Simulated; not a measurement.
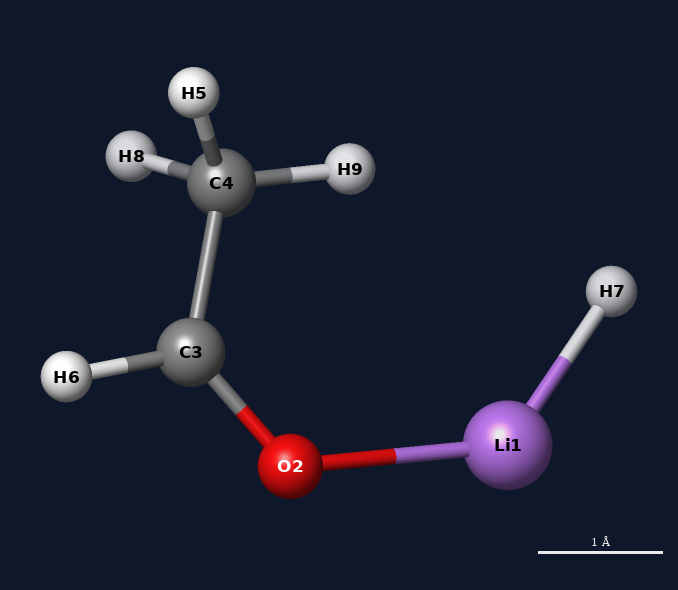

Numbered structure. The geometry was computed by an optimisation with PBE-D4/def2-SVP. No frequency run is at hand to confirm it as a minimum.

Question: How are the neighbours of atom 1 arranged?

Answer: Li1 has 2 neighbours (O2 at 1.91, H7 at 1.64 Å); the arrangement is bent.

Question: What is the geometry at O2?

Answer: O2 has 2 neighbours (Li1 at 1.91, C3 at 1.23 Å); the arrangement is bent.

Question: What is the geometry at C4?

Answer: C4 has 4 neighbours (C3 at 1.49, H5 at 1.11, H8 at 1.11, H9 at 1.11 Å); the arrangement is tetrahedral.

Question: How are the neighbours of atom 3 arranged?

Answer: C3 has 3 neighbours (O2 at 1.23, C4 at 1.49, H6 at 1.13 Å); the arrangement is trigonal planar.

Question: What is the dihedral angle Li1–O2–C3–C4?

Answer: 1° in size, that is syn (eclipsed).

Cost: the run behind this (9 atoms in its input) took 67 s of wall time on 2 threads of Arm Neoverse V1. Command: `dft run in.yaml --threads 2 --pin off --events-out ev --progress --plain --max-ram 4352MiB`. The host was shared, and the program was a development build.
